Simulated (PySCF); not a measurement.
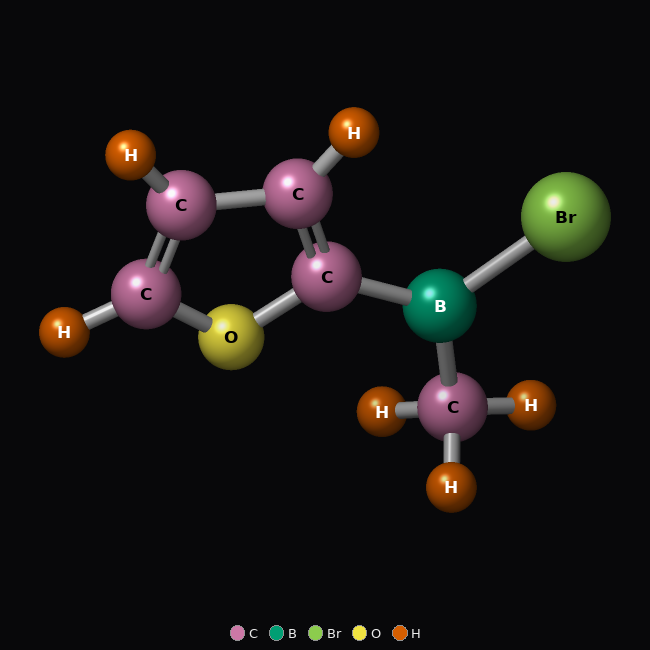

The geometry was computed by an optimisation with GFN2-xTB. No frequency run is at hand to confirm it as a minimum. Properties computed with B3LYP/def2-SVPD, gas phase (PySCF 2.14.0). Excitations: vertical, linear response.

Predict the main results.

The species is C₅H₆BBrO (`CB(Br)c1ccco1`).
- dipole moment: 2.26 D
- HOMO energy (Kohn–Sham orbital): −6.87 eV
- LUMO energy (Kohn–Sham orbital): −1.95 eV
- HOMO–LUMO gap: 4.91 eV
- mean static polarisability: 99.9 bohr³
- lowest vertical singlet excitation: 4.66 eV
- its oscillator strength: 0.410

The geometry is semi-empirical. Around B, Br such bond lengths and angles can be off by a tenth of an ångström or more and by several degrees, and values that hang on the shape move with them.

Time and hardware: the TDDFT B3LYP/def2-SVPD run behind this (14 atoms in its input) took 75 s of wall time on one thread of Arm Neoverse V2, with a peak memory of 0.86 GiB. The host was shared, so the time is rough.
